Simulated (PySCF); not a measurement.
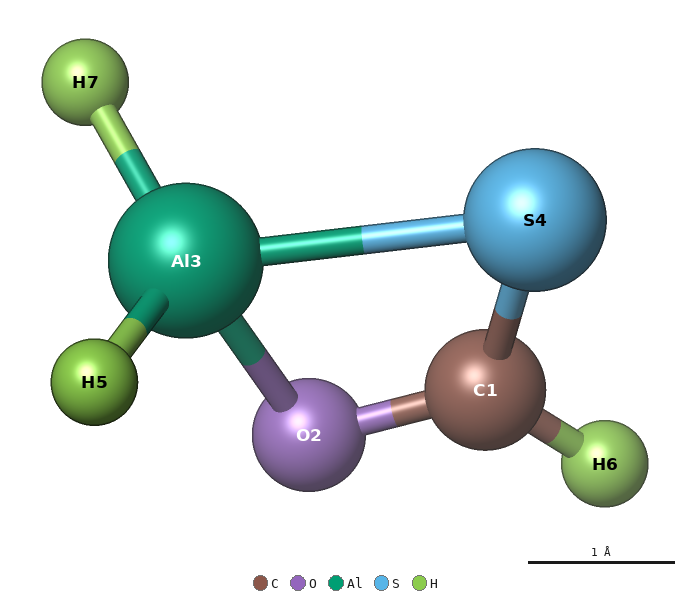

The view is orthographic, and the bar gives the scale. The computed structure is the end point of a PBE-D4/def2-SVP optimisation. No frequency run is at hand to confirm it as a minimum.

Write Cartesian coordinates in Å in the frame of the picture: x to the right, y up, z towards the viewer, origin at the mean of the atomic positions.

```xyz
7
CH3AlOS
C    1.07  -0.49  -0.54
O   -0.13  -0.79  -0.82
Al  -0.98   0.40   0.45
S    1.42   0.68   0.65
H   -1.60  -0.43   1.66
H    1.89  -0.99  -1.10
H   -1.67   1.62  -0.30
```

The run behind this (7 atoms in its input) needed 1.9 min of wall time on 2 threads of AMD EPYC 7B13. The host was shared, so the time is rough.
